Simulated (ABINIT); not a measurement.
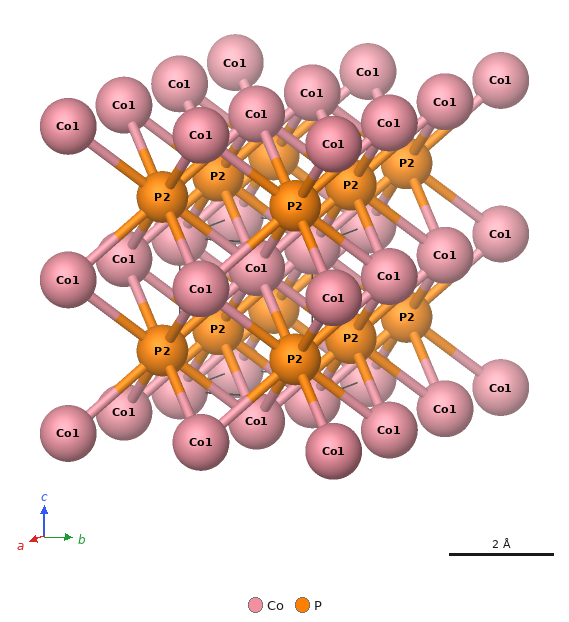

Fig. 1: The structure as given in the input (ball-and-stick view of the cell of the calculation, repeated 3 × 2 × 2, seen slightly off an axis; atoms are numbered from 1 in the order of the input). An atom can appear more than once, as a periodic image.

CoP: phonon calculation (part 1 of 3)

CoP (P4/mmm, 2 atoms in the cell), computed with Kohn-Sham DFT of a periodic cell, LDA, DFT+U, JTH PAW LDA v2.0, spin-polarised (ABINIT 10.8.3).

The structure was built on a prototype by a generator; it need not be a known phase. The geometry was changed: volume scaled by 1.04.

### Input file
```
ndtset 2

pp_dirpath "./"
pseudos "Co.LDA_PW-JTH.xml, P.LDA_PW-JTH.xml"

acell 2.7751550546 2.7751550546 2.9993773623 Angstrom
rprim
     1.0000000000     0.0000000000     0.0000000000
     0.0000000000     1.0000000000     0.0000000000
     0.0000000000     0.0000000000     1.0000000000
ntypat 2
znucl 27 15
natom 2
typat 1 2
chkprim 0
chksymtnons 0
tolsym 1.0e-6
xred
            0.0            0.0            0.0
            1/2            1/2            1/2

ecut 22.0
pawecutdg 44.0

ngkpt 8 8 8
nshiftk 1
shiftk 0.5 0.5 0.5

ixc 7

nband 20
occopt 3
tsmear 0.05 eV

nsppol 2
spinat
     0.0000000000     0.0000000000     2.0000000000
     0.0000000000     0.0000000000     0.0000000000

usepawu 2
lpawu 2 -1
upawu 3.5 0.0 eV
jpawu 0.0 0.0 eV
dmatpuopt 3

nstep 80

prteig 0
prtebands 0
prtwf 0
prtden 0
prtpot 0

kptopt1 1
tolvrs1 1.0e-11
prtwf1 1
tolwfr1 1.0e-14
nbdbuf1 4
nline1 6

rfphon2 1
rfatpol2 1 2
rfdir2 1 1 1
getwfk2 1
kptopt2 2
nqpt2 1
qpt2 0.0 0.0 0.0
tolvrs2 1.0e-8
```

### File mrgddb.in
```
merged_DDB
CoP
2
runo_DS1_DDB
runo_DS2_DDB
```

### File anaddb.abi
```
ddb_filepath "merged_DDB"
output_file "anaddb.abo"
outdata_prefix "ana"
asr 1
chneut 0
dipdip 0
dieflag 0
enunit 0
eivec 1
nph1l 1
qph1l 0.0 0.0 0.0 1.0
```

Machine: 1 thread of Arm Neoverse V1, 112 GiB of memory available, shared host.

Command:
```bash
abinit run.abi > log 2>&1
mrgddb < mrgddb.in > mrgddb.log 2>&1
anaddb anaddb.abi > anaddb.log 2>&1
```

### Log
```
.Version 10.8.3 of ABINIT
 DATASET    1 : space group P4/m m m (#123); Bravais tP (primitive tetrag.)
================================================================================
 Values of the parameters that define the memory need for DATASET  1.
     intxc =       0    ionmov =       0      iscf =      17    lmnmax =      18
     lnmax =       6     mgfft =      24  mpssoang =       3    mqgrid =    3001
     natom =       2  nloc_mem =       2    nspden =       2   nspinor =       1
    nsppol =       2      nsym =      16    n1xccc =       1    ntypat =       2
    occopt =       3   xclevel =       1
       mpw =         781          nfft =       13824          nkpt =          40
 PAW method is used; the additional fine FFT grid is defined by:
   mgfftf=        36    nfftf =     36864
================================================================================
================================================================================

 DATASET    2 : space group P4/m m m (#123); Bravais tP (primitive tetrag.)
================================================================================
 Values of the parameters that define the memory need for DATASET  2 (RF).
     intxc =       0      iscf =       7    lmnmax =      18     lnmax =       6
     mgfft =      24  mpssoang =       3    mqgrid =    3001     natom =       2
  nloc_mem =       2    nspden =       2   nspinor =       1    nsppol =       2
      nsym =      16    n1xccc =       1    ntypat =       2    occopt =       3
   xclevel =       1
      nfft =       13824          nkpt =         256
================================================================================
================================================================================

--------------------------------------------------------------------------------
------------- Echo of variables that govern the present computation ------------
--------------------------------------------------------------------------------
 -outvars: echo values of preprocessed input variables --------
            acell      5.2442830101E+00  5.2442830101E+00  5.6680017630E+00 Bohr
              amu      5.89332000E+01  3.09737620E+01
          chkprim           0
      chksymtnons           0
        dmatpuopt           3
             ecut      2.20000000E+01 Hartree
           getwfk1          0
           getwfk2          1
             iscf1         17
             iscf2          7
              ixc           7
           jdtset        1    2
                       outvar_i_n : Printing only first  50 k-points.
           kptopt1          1
           kptopt2          2
         kptrlatt        8    0    0      0    8    0      0    0    8
          kptrlen      4.19542641E+01
            lpawu           2      -1
            natom           2
            nband1         20
            nband2         20
           nbdbuf1          4
           nbdbuf2          2
           ndtset           2
            ngfft          24      24      24
          ngfftdg          32      32      36
             nkpt1         40
             nkpt2        256
            nline1          6
            nline2          4
             nqpt1          0
             nqpt2          1
           nspden           2
           nsppol           2
            nstep          80
             nsym          16
           ntypat           2
                       prtocc : prtvol=0, do not print more k-points.
                       1.000000  1.000000  1.000000  1.000000  1.000000  1.000000
                       1.000000  1.000000  1.000000  1.000000  1.000000  0.000000
                       0.000000  0.000000  0.000000  0.000000  0.000000  0.000000
                       0.000000  0.000000
                       1.000000  1.000000  1.000000  1.000000  1.000000  1.000000
                       1.000000  1.000000  1.000000  1.000000  1.000000  0.000000
                       0.000000  0.000000  0.000000  0.000000  0.000000  0.000000
                       0.000000  0.000000
                       1.000000  1.000000  1.000000  1.000000  1.000000  1.000000
                       1.000000  1.000000  1.000000  1.000000  1.000000  0.000000
                       0.000000  0.000000  0.000000  0.000000  0.000000  0.000000
                       0.000000  0.000000
                       1.000000  1.000000  1.000000  1.000000  1.000000  1.000000
                       1.000000  1.000000  1.000000  1.000000  1.000000  0.000000
                       0.000000  0.000000  0.000000  0.000000  0.000000  0.000000
                       0.000000  0.000000
                       1.000000  1.000000  1.000000  1.000000  1.000000  1.000000
                       1.000000  1.000000  1.000000  1.000000  1.000000  0.000000
                       0.000000  0.000000  0.000000  0.000000  0.000000  0.000000
                       0.000000  0.000000
                       1.000000  1.000000  1.000000  1.000000  1.000000  1.000000
                       1.000000  1.000000  1.000000  1.000000  1.000000  0.000000
                       0.000000  0.000000  0.000000  0.000000  0.000000  0.000000
                       0.000000  0.000000
                       1.000000  1.000000  1.000000  1.000000  1.000000  1.000000
                       1.000000  1.000000  1.000000  1.000000  1.000000  0.000000
                       0.000000  0.000000  0.000000  0.000000  0.000000  0.000000
                       0.000000  0.000000
                       1.000000  1.000000  1.000000  1.000000  1.000000  1.000000
                       1.000000  1.000000  1.000000  1.000000  1.000000  0.000000
                       0.000000  0.000000  0.000000  0.000000  0.000000  0.000000
                       0.000000  0.000000
                       1.000000  1.000000  1.000000  1.000000  1.000000  1.000000
                       1.000000  1.000000  1.000000  1.000000  1.000000  0.000000
                       0.000000  0.000000  0.000000  0.000000  0.000000  0.000000
                       0.000000  0.000000
                       1.000000  1.000000  1.000000  1.000000  1.000000  1.000000
                       1.000000  1.000000  1.000000  1.000000  1.000000  0.000000
                       0.000000  0.000000  0.000000  0.000000  0.000000  0.000000
                       0.000000  0.000000
                       1.000000  1.000000  1.000000  1.000000  1.000000  1.000000
                       1.000000  1.000000  1.000000  1.000000  1.000000  0.000000
                       0.000000  0.000000  0.000000  0.000000  0.000000  0.000000
                       0.000000  0.000000
                       1.000000  1.000000  1.000000  1.000000  1.000000  1.000000
                       1.000000  1.000000  1.000000  1.000000  1.000000  0.000000
                       0.000000  0.000000  0.000000  0.000000  0.000000  0.000000
                       0.000000  0.000000
                       1.000000  1.000000  1.000000  1.000000  1.000000  1.000000
                       1.000000  1.000000  1.000000  1.000000  1.000000  0.000000
                       0.000000  0.000000  0.000000  0.000000  0.000000  0.000000
                       0.000000  0.000000
                       1.000000  1.000000  1.000000  1.000000  1.000000  1.000000
                       1.000000  1.000000  1.000000  1.000000  1.000000  0.000000
                       0.000000  0.000000  0.000000  0.000000  0.000000  0.000000
                       0.000000  0.000000
                       1.000000  1.000000  1.000000  1.000000  1.000000  1.000000
                       1.000000  1.000000  1.000000  1.000000  1.000000  0.000000
                       0.000000  0.000000  0.000000  0.000000  0.000000  0.000000
                       0.000000  0.000000
                       1.000000  1.000000  1.000000  1.000000  1.000000  1.000000
                       1.000000  1.000000  1.000000  1.000000  1.000000  0.000000
                       0.000000  0.000000  0.000000  0.000000  0.000000  0.000000
                       0.000000  0.000000
                       1.000000  1.000000  1.000000  1.000000  1.000000  1.000000
                       1.000000  1.000000  1.000000  1.000000  1.000000  0.000000
                       0.000000  0.000000  0.000000  0.000000  0.000000  0.000000
                       0.000000  0.000000
                       1.000000  1.000000  1.000000  1.000000  1.000000  1.000000
                       1.000000  1.000000  1.000000  1.000000  1.000000  0.000000
                       0.000000  0.000000  0.000000  0.000000  0.000000  0.000000
                       0.000000  0.000000
                       1.000000  1.000000  1.000000  1.000000  1.000000  1.000000
                       1.000000  1.000000  1.000000  1.000000  1.000000  0.000000
                       0.000000  0.000000  0.000000  0.000000  0.000000  0.000000
                       0.000000  0.000000
                       1.000000  1.000000  1.000000  1.000000  1.000000  1.000000
                       1.000000  1.000000  1.000000  1.000000  1.000000  0.000000
                       0.000000  0.000000  0.000000  0.000000  0.000000  0.000000
                       0.000000  0.000000
                       1.000000  1.000000  1.000000  1.000000  1.000000  1.000000
                       1.000000  1.000000  1.000000  1.000000  1.000000  0.000000
                       0.000000  0.000000  0.000000  0.000000  0.000000  0.000000
                       0.000000  0.000000
                       1.000000  1.000000  1.000000  1.000000  1.000000  1.000000
                       1.000000  1.000000  1.000000  1.000000  1.000000  0.000000
                       0.000000  0.000000  0.000000  0.000000  0.000000  0.000000
                       0.000000  0.000000
                       1.000000  1.000000  1.000000  1.000000  1.000000  1.000000
                       1.000000  1.000000  1.000000  1.000000  1.000000  0.000000
                       0.000000  0.000000  0.000000  0.000000  0.000000  0.000000
                       0.000000  0.000000
                       1.000000  1.000000  1.000000  1.000000  1.000000  1.000000
                       1.000000  1.000000  1.000000  1.000000  1.000000  0.000000
                       0.000000  0.000000  0.000000  0.000000  0.000000  0.000000
                       0.000000  0.000000
                       1.000000  1.000000  1.000000  1.000000  1.000000  1.000000
                       1.000000  1.000000  1.000000  1.000000  1.000000  0.000000
                       0.000000  0.000000  0.000000  0.000000  0.000000  0.000000
                       0.000000  0.000000
                       1.000000  1.000000  1.000000  1.000000  1.000000  1.000000
                       1.000000  1.000000  1.000000  1.000000  1.000000  0.000000
                       0.000000  0.000000  0.000000  0.000000  0.000000  0.000000
                       0.000000  0.000000
                       1.000000  1.000000  1.000000  1.000000  1.000000  1.000000
                       1.000000  1.000000  1.000000  1.000000  1.000000  0.000000
                       0.000000  0.000000  0.000000  0.000000  0.000000  0.000000
                       0.000000  0.000000
                       1.000000  1.000000  1.000000  1.000000  1.000000  1.000000
                       1.000000  1.000000  1.000000  1.000000  1.000000  0.000000
                       0.000000  0.000000  0.000000  0.000000  0.000000  0.000000
                       0.000000  0.000000
                       1.000000  1.000000  1.000000  1.000000  1.000000  1.000000
                       1.000000  1.000000  1.000000  1.000000  1.000000  0.000000
                       0.000000  0.000000  0.000000  0.000000  0.000000  0.000000
                       0.000000  0.000000
                       1.000000  1.000000  1.000000  1.000000  1.000000  1.000000
                       1.000000  1.000000  1.000000  1.000000  1.000000  0.000000
                       0.000000  0.000000  0.000000  0.000000  0.000000  0.000000
                       0.000000  0.000000
                       1.000000  1.000000  1.000000  1.000000  1.000000  1.000000
                       1.000000  1.000000  1.000000  1.000000  1.000000  0.000000
                       0.000000  0.000000  0.000000  0.000000  0.000000  0.000000
                       0.000000  0.000000
                       1.000000  1.000000  1.000000  1.000000  1.000000  1.000000
                       1.000000  1.000000  1.000000  1.000000  1.000000  0.000000
                       0.000000  0.000000  0.000000  0.000000  0.000000  0.000000
                       0.000000  0.000000
                       1.000000  1.000000  1.000000  1.000000  1.000000  1.000000
                       1.000000  1.000000  1.000000  1.000000  1.000000  0.000000
                       0.000000  0.000000  0.000000  0.000000  0.000000  0.000000
                       0.000000  0.000000
                       1.000000  1.000000  1.000000  1.000000  1.000000  1.000000
                       1.000000  1.000000  1.000000  1.000000  1.000000  0.000000
                       0.000000  0.000000  0.000000  0.000000  0.000000  0.000000
                       0.000000  0.000000
                       1.000000  1.000000  1.000000  1.000000  1.000000  1.000000
                       1.000000  1.000000  1.000000  1.000000  1.000000  0.000000
                       0.000000  0.000000  0.000000  0.000000  0.000000  0.000000
                       0.000000  0.000000
                       1.000000  1.000000  1.000000  1.000000  1.000000  1.000000
                       1.000000  1.000000  1.000000  1.000000  1.000000  0.000000
                       0.000000  0.000000  0.000000  0.000000  0.000000  0.000000
                       0.000000  0.000000
                       1.000000  1.000000  1.000000  1.000000  1.000000  1.000000
                       1.000000  1.000000  1.000000  1.000000  1.000000  0.000000
                       0.000000  0.000000  0.000000  0.000000  0.000000  0.000000
                       0.000000  0.000000
                       1.000000  1.000000  1.000000  1.000000  1.000000  1.000000
                       1.000000  1.000000  1.000000  1.000000  1.000000  0.000000
                       0.000000  0.000000  0.000000  0.000000  0.000000  0.000000
                       0.000000  0.000000
                       1.000000  1.000000  1.000000  1.000000  1.000000  1.000000
                       1.000000  1.000000  1.000000  1.000000  1.000000  0.000000
                       0.000000  0.000000  0.000000  0.000000  0.000000  0.000000
                       0.000000  0.000000
                       1.000000  1.000000  1.000000  1.000000  1.000000  1.000000
                       1.000000  1.000000  1.000000  1.000000  1.000000  0.000000
                       0.000000  0.000000  0.000000  0.000000  0.000000  0.000000
                       0.000000  0.000000
                       1.000000  1.000000  1.000000  1.000000  1.000000  1.000000
                       1.000000  1.000000  1.000000  1.000000  1.000000  0.000000
                       0.000000  0.000000  0.000000  0.000000  0.000000  0.000000
                       0.000000  0.000000
                       1.000000  1.000000  1.000000  1.000000  1.000000  1.000000
                       1.000000  1.000000  1.000000  1.000000  1.000000  0.000000
                       0.000000  0.000000  0.000000  0.000000  0.000000  0.000000
                       0.000000  0.000000
                       1.000000  1.000000  1.000000  1.000000  1.000000  1.000000
                       1.000000  1.000000  1.000000  1.000000  1.000000  0.000000
                       0.000000  0.000000  0.000000  0.000000  0.000000  0.000000
                       0.000000  0.000000
                       1.000000  1.000000  1.000000  1.000000  1.000000  1.000000
                       1.000000  1.000000  1.000000  1.000000  1.000000  0.000000
```

The LDA+U phonon run behind this needed 5.5 min of wall time on one thread of Arm Neoverse V1. The machine was shared, so the time is rough.
